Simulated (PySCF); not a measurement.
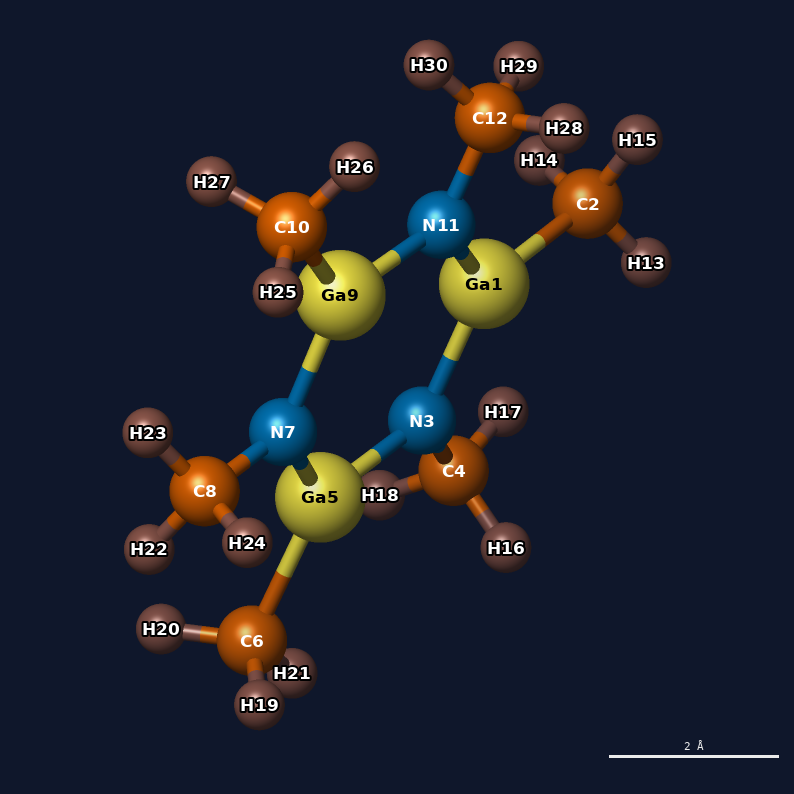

The atoms are numbered. The computed structure is the end point of a PBE0-D3(BJ)/def2-SVP optimisation. No frequency run is at hand to confirm it as a minimum.

What are the angles Ga1–N3–C4, Ga1–N3–Ga5, C2–Ga1–N3, N3–Ga1–N11, N3–C4–H16, N3–Ga5–C6, N3–Ga5–N7, Ga5–N7–C8, Ga9–N11–C12, C10–Ga9–N11, N11–C12–H29, N11–C12–H30?

```json
{"angle": "Ga1–N3–C4", "degrees": "118.9"}
{"angle": "Ga1–N3–Ga5", "degrees": "123.1"}
{"angle": "C2–Ga1–N3", "degrees": "121.0"}
{"angle": "N3–Ga1–N11", "degrees": "116.9"}
{"angle": "N3–C4–H16", "degrees": "112.9"}
{"angle": "N3–Ga5–C6", "degrees": "122.0"}
{"angle": "N3–Ga5–N7", "degrees": "116.9"}
{"angle": "Ga5–N7–C8", "degrees": "118.4"}
{"angle": "Ga9–N11–C12", "degrees": "118.1"}
{"angle": "C10–Ga9–N11", "degrees": "122.1"}
{"angle": "N11–C12–H29", "degrees": "112.1"}
{"angle": "N11–C12–H30", "degrees": "112.4"}
```

Timing: the PBE0-D3(BJ)/def2-SVP geometry optimisation behind this (30 atoms in its input) needed 12 min of wall time on 2 threads of Intel Xeon Platinum 8175M, with a peak memory of 3.6 GiB. The host was shared with other jobs.
